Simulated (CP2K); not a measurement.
**CHBF2O (SMILES O=CB(F)F) at PM3**

What is the vertical ionisation energy of CHBF2O at PM3? 

The results are computed with CP2K 2026.2.

6 further runs of the same task are left out: 6 set aside as unsound or not needed.

**1. Starting point**

CHBF2O has 6 atoms, charge 0, and is taken as a singlet. SMILES: `O=CB(F)F`. The coordinates come from a GFN2-xTB relaxation.

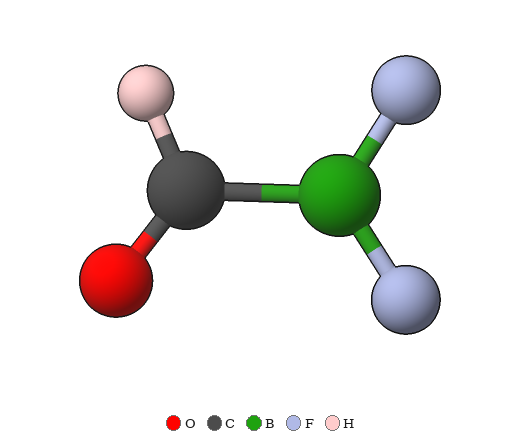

The structure, seen from a chosen angle (oxygen red, carbon dark grey, boron green, fluorine light blue, hydrogen pink).

**2. A single-point energy at PM3**

Input file mol.inp:

```
&GLOBAL
   PROJECT mol
   RUN_TYPE ENERGY
   PRINT_LEVEL MEDIUM
&END GLOBAL

&FORCE_EVAL
   METHOD Quickstep
   &DFT
      &QS
         METHOD PM3
         EPS_DEFAULT 1.0E-10
         &SE
            &COULOMB
               CUTOFF [angstrom] 50
               RC_RANGE [angstrom] 0
            &END COULOMB
            &EXCHANGE
               CUTOFF [angstrom] 50
               RC_RANGE [angstrom] 0
            &END EXCHANGE
         &END SE
      &END QS
      &POISSON
         PERIODIC NONE
         POISSON_SOLVER ANALYTIC
      &END POISSON
      &SCF
         SCF_GUESS ATOMIC
         EPS_SCF 1.0E-06
         MAX_SCF 80
         ADDED_MOS 4
         &DIAGONALIZATION
            ALGORITHM STANDARD
         &END DIAGONALIZATION
         &MIXING
            METHOD DIRECT_P_MIXING
            ALPHA 0.4
         &END MIXING
      &END SCF
      &PRINT
         &MOMENTS
            PERIODIC F
            REFERENCE COM
            MAX_MOMENT 1
         &END MOMENTS
         &MO ON
            ENERGIES T
            OCCUPATION_NUMBERS T
            NDIGITS 6
            &EACH
               QS_SCF 0
            &END EACH
            ADD_LAST NUMERIC
         &END MO
         &HIRSHFELD OFF
         &END HIRSHFELD
      &END PRINT
   &END DFT
   &SUBSYS
      &CELL
         ABC 16.4 18.2 19.1
         PERIODIC NONE
      &END CELL
      &COORD
         UNIT bohr
         O     -0.3860144    -1.7981500     2.9533207
         C     -0.0339584    -0.0030425     1.5981414
         B      0.0243586    -0.0504935    -1.4523301
         F     -0.3488812    -2.0679651    -2.8216635
         F      0.4556319     2.0300950    -2.7290480
         H      0.2888635     1.8895560     2.4515795
      &END COORD
      &TOPOLOGY
         &CENTER_COORDINATES
         &END CENTER_COORDINATES
      &END TOPOLOGY
   &END SUBSYS
&END FORCE_EVAL
```

Launch:

```
$ OMP_NUM_THREADS=1 cp2k.psmp mol.inp > mol.out
```

Output:

```text
CP2K| version string:                                       CP2K version 2026.2
[...]
 GLOBAL| Method name                                                        CP2K
[...]
 GLOBAL| Run type                                                         ENERGY
[...]
                             - Atoms:                                          6
[...]
                             - Spherical basis functions:                     21
[...]
 Number of electrons:                                                         28
[...]
     1 P_Mix/Diag. 0.40E+00    0.0     0.73268585       -45.5204350755 -4.55E+01
[...]
    17 DIIS/Diag.  0.22E-06    0.0     0.00000066       -50.3220857775 -4.90E-12
  *** SCF run converged in    17 steps ***
  Core-core repulsion energy [eV]:                           1769.93277510714984
  Core Hamiltonian energy [eV]:                             -2329.05809798099381
  Two-electron integral energy [eV]:                        -1620.41653936232933
  Electronic energy [eV]:                                   -3139.26636766215825
  Total energy [eV]:                                        -1369.33359255500864
  Atomic reference energy [eV]:                              1360.56498975359546
  Heat of formation [kcal/mol]:                              -202.20880034187596
[...]
 SE_DIPOLE| Moment [Debye]         -0.27826386      -1.44783101       0.39739771
 SE_DIPOLE| Derivative [a.u.]       0.00000000       0.00000000       0.00000000
 ENERGY| Total FORCE_EVAL ( QS ) energy [hartree]            -50.322085777533218
[...]
```

It took 0.42 s on 1 thread of Arm Neoverse N1, shared host; peak memory 0.14 GiB.

**3. The doublet cation**

Input file run.inp:

```
&GLOBAL
 PROJECT_NAME run
 RUN_TYPE ENERGY
 PRINT_LEVEL MEDIUM
&END GLOBAL

&FORCE_EVAL
 METHOD QS
 &DFT
  CHARGE 1
  MULTIPLICITY 2
  UKS T
  &QS
   METHOD PM3
   EPS_DEFAULT 1.0E-10
   &SE
    &COULOMB
     CUTOFF [angstrom] 50
     RC_RANGE [angstrom] 0
    &END COULOMB
    &EXCHANGE
     CUTOFF [angstrom] 50
     RC_RANGE [angstrom] 0
    &END EXCHANGE
   &END SE
  &END QS
  &POISSON
   PERIODIC NONE
   POISSON_SOLVER ANALYTIC
  &END POISSON
  &SCF
   SCF_GUESS ATOMIC
   EPS_SCF 1.0E-06
   MAX_SCF 30
   &OT ON
    MINIMIZER DIIS
    PRECONDITIONER FULL_SINGLE_INVERSE
   &END OT
   &OUTER_SCF
    EPS_SCF 1.0E-06
    MAX_SCF 10
   &END OUTER_SCF
  &END SCF
  # extra output
  &PRINT
   &MOMENTS
    PERIODIC F
    REFERENCE COM
    MAX_MOMENT 1
   &END MOMENTS
   &MO_CUBES
    NLUMO 3
    NHOMO -1
    WRITE_CUBE F
   &END MO_CUBES
   &HIRSHFELD OFF
   &END HIRSHFELD
  &END PRINT
 &END DFT
 # atoms, cell and kinds
 &SUBSYS
  # box in angstrom
  &CELL
   ABC [angstrom] 16.4 18.2 19.1
   PERIODIC NONE
  &END CELL
  &COORD
   UNIT bohr
   O     -0.3860144    -1.7981500     2.9533207
   C     -0.0339584    -0.0030425     1.5981414
   B      0.0243586    -0.0504935    -1.4523301
   F     -0.3488812    -2.0679651    -2.8216635
   F      0.4556319     2.0300950    -2.7290480
   H      0.2888635     1.8895560     2.4515795
  &END COORD
  &TOPOLOGY
   &CENTER_COORDINATES
   &END CENTER_COORDINATES
  &END TOPOLOGY
 &END SUBSYS
&END FORCE_EVAL
```

Launch:

```
$ OMP_NUM_THREADS=1 cp2k.psmp -i run.inp > run.out 2>&1
```

Output:

```text
CP2K| version string:                                       CP2K version 2026.2
[...]
 GLOBAL| Method name                                                        CP2K
[...]
 GLOBAL| Run type                                                         ENERGY
[...]
                             - Atoms:                                          6
[...]
                             - Spherical basis functions:                     21
[...]
 Number of electrons:                                                         14
[...]
     1 OT DIIS     0.80E-01    0.0     0.15559810       -45.2615410532 -4.53E+01
[...]
    27 OT DIIS     0.80E-01    0.0     0.00000084       -49.9569774677 -2.04E-10
  *** SCF run converged in    27 steps ***
  Core-core repulsion energy [eV]:                           1769.93277510714984
  Core Hamiltonian energy [eV]:                             -2277.28027124744040
  Two-electron integral energy [eV]:                        -1704.10198809450799
  Electronic energy [eV]:                                   -3129.33126529469428
  Total energy [eV]:                                        -1359.39849018754444
  Atomic reference energy [eV]:                              1360.56498975359546
  Heat of formation [kcal/mol]:                                26.90012117010050
[...]
 SE_DIPOLE| Moment [Debye]         -0.12621833      -1.22529332      -5.03899827
 SE_DIPOLE| Derivative [a.u.]       0.00000000       0.00000000       0.00000000
 *** WARNING in qs_scf_post_se.F:140 :: Printing of MO cube files not ***
 *** implemented for Semi-Empirical method.                           ***
 ENERGY| Total FORCE_EVAL ( QS ) energy [hartree]            -49.956977467723007
[...]
```

It took 1.5 s on 1 thread of Arm Neoverse N1, shared host; peak memory 0.14 GiB.

**4. Outcome**

Level: PM3.

| quantity | value |
| --- | --- |
| singlet CHBF2O: total energy | -50.32209 Eh |
| singlet CHBF2O: dipole moment | 1.53 D |
| singlet CHBF2O: HOMO energy | -10.38 eV |
| singlet CHBF2O: LUMO energy | -0.99 eV |
| singlet CHBF2O: HOMO–LUMO gap | 9.39 eV |
| singlet CHBF2O: heat of formation | -202.2 kcal/mol |
| doublet cation: total energy | -49.95698 Eh |
| doublet cation: heat of formation | 26.9 kcal/mol |
| vertical ionisation energy (to the doublet cation) | 9.935 eV |

In words: The vertical ionisation energy comes to 9.94 eV (959 kJ/mol).
